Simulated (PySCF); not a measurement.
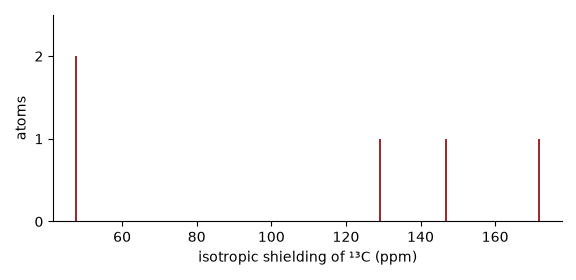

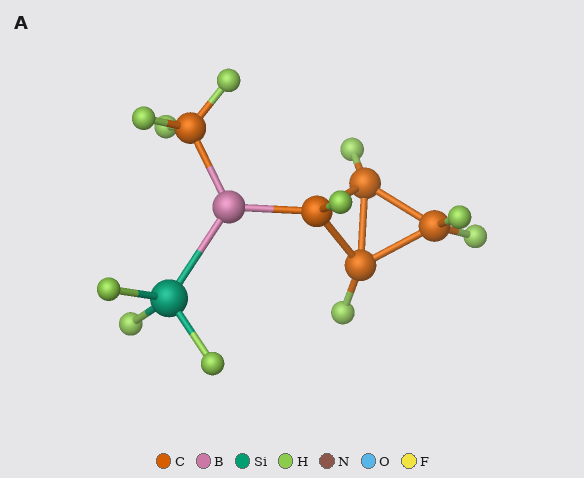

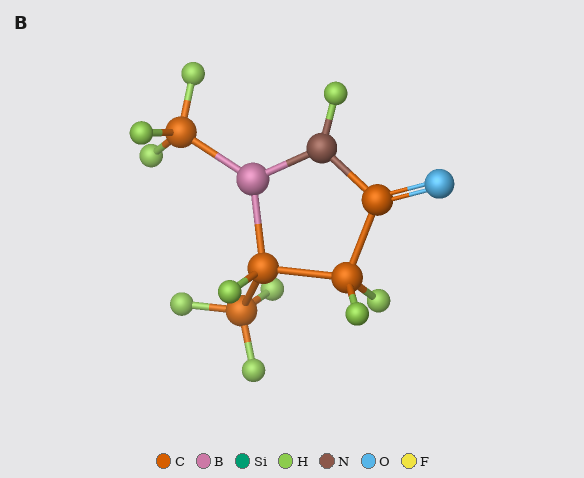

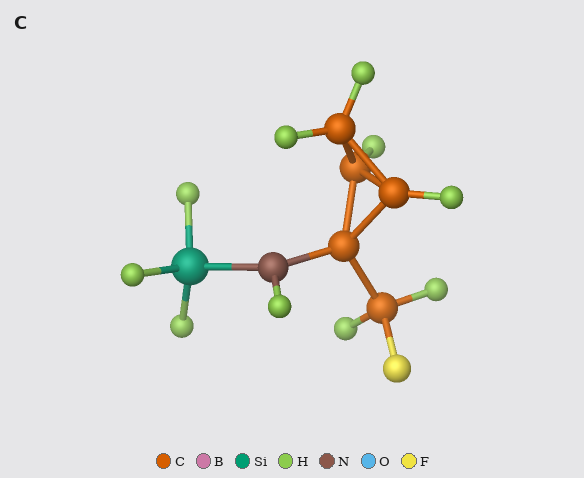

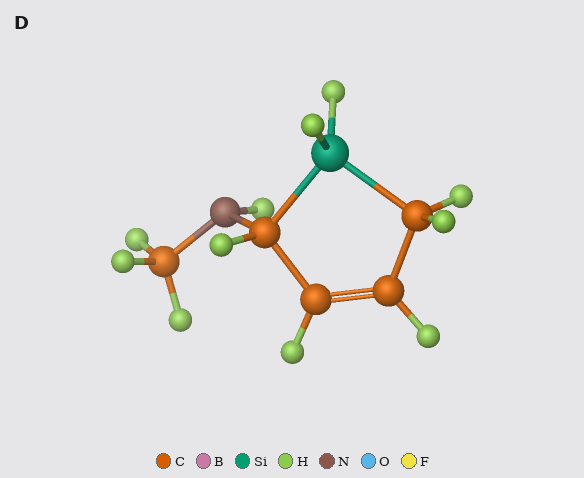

The sticks are computed shieldings of one of the molecules, for one fixed geometry (GFN2-xTB) with near-equal lines merged to their mean. Low shielding means a high chemical shift. Method: GIAO PBE0/pcSseg-1 NMR shielding, non-relativistic, gas phase (PySCF 2.14.0).

Which molecule gives this pattern?

D, `CN[C@H]1C=CC[SiH2]1`. Its 5 C atoms give lines at 47.7 (2 atoms), 129.2, 146.9, 171.7 ppm.

The geometry is semi-empirical. Around B, Si such bond lengths and angles can be off by a tenth of an ångström or more and by several degrees, and values that hang on the shape move with them.

Timing: 4 timed runs behind this (PBE0/pcSseg-1 NMR shielding; inputs of 18 atoms) needed 49 to 66 s of wall time each, on one thread of Arm Neoverse N1. The hosts were shared with other jobs.
